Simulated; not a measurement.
# Ge4H (hydrogen-terminated (111) film, 8 layers): the gap up the ladder of methods, part 2 of 2

Wanted: a ladder of band gaps for Ge4H (hydrogen-terminated (111) film, 8 layers), from density functionals to G0W0.

Density functionals, hybrids and G0W0, plane waves, PAW. Known limits of the many-body steps: finite bands, screening cutoff and k mesh; no spin-orbit coupling in G0W0.

So far. Step 4 (HSE06 on the 6×6×1 mesh): Over mesh and listed points the gap is 1.418 eV, direct, at k = Γ. HSE06 against PBEsol: 1.418 − 0.672 = +0.746 eV, with the same mesh, files and cutoff, and both edges at the same k points. Step 5 (G0W0@PBEsol, 6×6×1 mesh, 995 empty bands, screening to …): Over 5 of 7 irreducible mesh points the G0W0 gap is 1.388 eV, direct, at k = Γ. The PBEsol gap of this run on the mesh is 0.672 eV.

In doubt: masses and optical values from hybrid runs of this build are listed as unsure, which bears on the screening that GW takes from such a start.

### 6. G0W0@HSE06, 6×6×1 mesh, 462 empty bands, screening to 45 eV, PAW set soft_1 files

This step: G0W0 on HSE06, plane waves, PAW; PAW set soft_1.

Contents of input.yaml:

```yaml
crystal:
  lattice:
    - [3.9207939646, 0.0, 0.0]
    - [-1.9603969823, 3.3955071763, 0.0]
    - [0.0, 0.0, 50.7]
  atoms:
    - { symbol: Ge, position: [0.3333333333, 0.6666666667, 0.3950028692] }
    - { symbol: Ge, position: [0.0, 0.0, 0.411069257] }
    - { symbol: Ge, position: [0.0, 0.0, 0.4591518505] }
    - { symbol: Ge, position: [0.6666666667, 0.3333333333, 0.4758908543] }
    - { symbol: Ge, position: [0.6666666667, 0.3333333333, 0.5241091457] }
    - { symbol: Ge, position: [0.3333333333, 0.6666666667, 0.5408481495] }
    - { symbol: Ge, position: [0.3333333333, 0.6666666667, 0.588930743] }
    - { symbol: Ge, position: [0.0, 0.0, 0.6049971308] }
    - { symbol: H, position: [0.3333333333, 0.6666666667, 0.3644108901] }
    - { symbol: H, position: [0.0, 0.0, 0.6355891099] }
  periodic: [true, true, false]
kpoints:
  mp_grid: { grid: [6, 6, 1] }
hamiltonian:
  xc: hse06
  pseudopotentials: { kind: paw, paw: { folder: soft_1 } }
scf:
  occupations: { method: fixed }
gw:
  n_empty_bands: 462
  ecut_chi: 45
  qp_bands: [v3, c3]
  qp_kpoints: band_edges
  screening: { model: contour_deformation }
```

On the command line:

```bash
$ dft run input.yaml --threads 3 --pin off --max-ram 92160MiB --backend cuda --events-out ev --progress --plain --runs-dir out --devices 1 --max-vram 13GiB
```

Numbers of over 12 decimals in the logs are rounded to 6 here.

What it wrote:

```text
GPUs: using 1 of 1 available (devices: 1).
[...]
GPU FFT provider: cuFFT
GPU libraries: cuBLAS 13.8.2, cuFFT 12.4.0, cuSOLVER 12.3.4
Crystal: 10 atoms, lattice volume = 674.973 Å³
Basis set: ecut = 420 eV, 13369 PW (Γ)
Bands: 69, of which v1, the nominal top of the filled ones, is band 57 counted from 1 (56 counted from 0)
Symmetry: 12 space group operations
[...]
k-points: 7 of 36
[...]
1    55     -5.7990   -15.0372     1.2704   -13.8811  0.7793    -5.6848    -5.6846  root
     1    56     -5.4928   -15.3812     1.2794   -14.1957  0.7777    -5.3991    -5.3989  root
[...]
6    57     -7.3414   -14.9299     1.7402   -13.2933  0.7643    -7.2380    -7.2378  root
     6    58     -1.9354    -7.3442    -3.4379   -11.0158  0.7861    -1.7006    -1.7016  root
     6    59     -1.8166    -7.2924    -3.4457   -10.9739  0.7854    -1.5797    -1.5808  root
     6    60     -1.8166    -7.2924    -3.4457   -10.9739  0.7854    -1.5797    -1.5808  root
[key lines of the parts left out:]
Free energy (F): -34398.105078 eV
Fermi energy:    -4.468967 eV
```

It took 5.2 min on 1 × NVIDIA H100 80GB HBM3 (shared by 6 runs) with 3 threads of AMD EPYC 7R13 (Zen 3), shared host; peak memory 3.7 GiB.

Numbers from this step:

```
bands summed                                    : 519
plane waves in the screening matrix             : 463
G0W0 gap over the corrected points              : 1.629 eV
k of the valence top                            : 0, 0, 0
k of the conduction bottom                      : 0, -0.5, 0
starting gap on the mesh                        : 1.418 eV
Z at the valence top                            : 0.7865
Z at the conduction bottom                      : 0.7903
least direct G0W0 gap over the corrected points : 1.782 eV
```

Over 5 of 7 irreducible mesh points the G0W0 gap is 1.629 eV, from k = Γ to k = (0.000, -0.500, 0.000). The HSE06 gap of this run on the mesh is 1.418 eV. Other states bound it: the two that bound the G0W0 gap lie 1.580 eV apart in HSE06, so state for state the correction is 1.629 − 1.580 = +0.049 eV, while gap against gap it is 1.629 − 1.418 = +0.211 eV. G0W0@HSE06 against G0W0@PBEsol with 459 bands (a further run, in the table below): 1.629 − 1.221 = +0.408 eV. The runs also differ in empty bands (402 and 462) and screening cutoff (eV) (41 and 45), so how much of this comes from the start alone is not known.

### 7. All levels together

Each gap is the least one over the points named; times are wall times on shared hosts, not benchmarks. A G0W0 time includes the run's own self-consistent start. Runs with listed points see these and the mesh alone, so an edge that moves elsewhere is missed. Rows marked * are further runs, not shown as steps, whose inputs differ from the G0W0 step on the same start in the columns given; solver thresholds can differ too.

| level | mesh | files, cutoff | bands summed, screening | points | gap (eV) | valence top | conduction bottom | least direct gap (eV) | time |
| --- | --- | --- | --- | --- | --- | --- | --- | --- | --- |
| PBEsol | 6×6×1 | soft_1 PAW, 420 eV | - | mesh and path | 0.672 | Γ | Γ | 0.672 | 15 s |
| PBEsol+SOC | 6×6×1 | soft_1 PAW, 420 eV | - | mesh and listed points | 0.573 | Γ | Γ | 0.573 | 11 s |
| HSE06 | 6×6×1 | soft_1 PAW, 420 eV | - | mesh and listed points | 1.418 | Γ | Γ | 1.418 | 68 s |
| G0W0@PBEsol* | 6×6×1 | soft_1 PAW, 420 eV | 459, 41 eV | 5 of 7 irreducible mesh points | 1.221 | Γ | (0.000, -0.500, 0.000) | 1.300 | 43 s |
| G0W0@PBEsol | 6×6×1 | soft_1 PAW, 420 eV | 1052, 75 eV | 5 of 7 irreducible mesh points | 1.388 | Γ | Γ | 1.388 | 1.9 min |
| G0W0@HSE06 | 6×6×1 | soft_1 PAW, 420 eV | 519, 45 eV | 5 of 7 irreducible mesh points | 1.629 | Γ | (0.000, -0.500, 0.000) | 1.782 | 5.2 min |

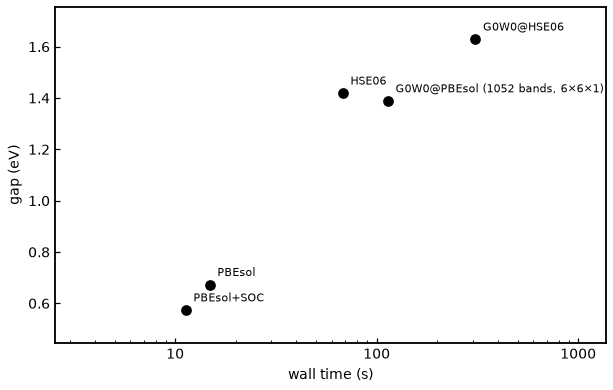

Gap against wall time for the runs shown as steps.

### 8. Outcome

```yaml
pbesol_over_mesh_and_path: 0.672 eV
pbesol_soc_over_mesh_and_listed_points: 0.573 eV
hse06_over_mesh_and_listed_points: 1.418 eV
g0w0_pbesol_1052_bands_6x6x1_over_5_of_7_irreducible_mesh_points: 1.388 eV
g0w0_hse06_over_5_of_7_irreducible_mesh_points: 1.629 eV
known_limits: finite bands, screening cutoff and k mesh; no spin-orbit coupling in G0W0
```

In words: The rows run from 0.573 eV (PBEsol+SOC) to 1.629 eV (G0W0@HSE06). They differ in bands and screening cutoff of G0W0 and the points over which the gap was sought as well as in level, so only pairs that share these are like for like. PBEsol+SOC against PBEsol: 0.573 − 0.672 = −0.099 eV, with the same mesh, set of files (read in its fully relativistic form for the spin-orbit run) and cutoff, and both edges at the same k points. The spin-orbit run sees mesh and listed points alone, so its gap is an upper bound: the coupling can move an edge off these points, and the change over the zone, its sign included where it is small, is not known. HSE06 against PBEsol: 1.418 − 0.672 = +0.746 eV, with the same mesh, files and cutoff, and both edges at the same k points. G0W0@PBEsol (1052 bands, 6×6×1) moves the gap of its own start on the mesh by 1.388 − 0.672 = +0.716 eV, between the same two levels. Both edges that PBEsol shows over mesh and path lie at k points where levels were corrected. Levels at other points were not corrected, so a lower G0W0 gap elsewhere in the zone is not ruled out. G0W0@HSE06 moves the gap of its own start on the mesh by 1.629 − 1.418 = +0.211 eV, with other states at the edges (they lie 1.580 eV apart at the start). Both edges that HSE06 shows over mesh and listed points lie at k points where levels were corrected. G0W0 has the conduction bottom at another k point than that. Levels at other points were not corrected, so a lower G0W0 gap elsewhere in the zone is not ruled out. What spin-orbit coupling does to the G0W0 levels was not computed, so no sum with the G0W0 gap is formed. For G0W0@PBEsol: from 459 bands and 41 eV to 1052 bands and 75 eV the gap moves by 1.388 − 1.221 = +0.167 eV; bands and screening cutoff rise together, so their parts are not told apart. The states that bound the gap change along the series, so no limit is drawn and it is not known. The other G0W0 rows are shown at one basis each (519 bands), so their distance from the limit is not known here. The G0W0 runs are scalar-relativistic. No pair of G0W0 runs that differ in the mesh alone is shown (6×6×1 is a supercell whose nearest images lie 24 Å apart), so the error from the mesh is not known here. G0W0 is shown with one set of atomic data (soft_1 PAW), so the error from the files is not known here.

[Paths, hosts, dates, memory and timing lines, banners, echoed tables and standing remarks are left out of the program output.]

[Logs are printed without paths, hosts, clocks, repeated set-up lines and the standing remarks that a program may print on its own settings, such as how far it seeks lower states.]

[Runs of the session that timed out or met a known fault of the program may be left out.]

[Cells called generated may have been cut or substituted from an entry of the Crystallography Open Database or the Materials Project.]

[Hosts, paths, dates, database ids (printed as entryN), source tags and the programs' standing remarks are cut or masked in the printed files.]
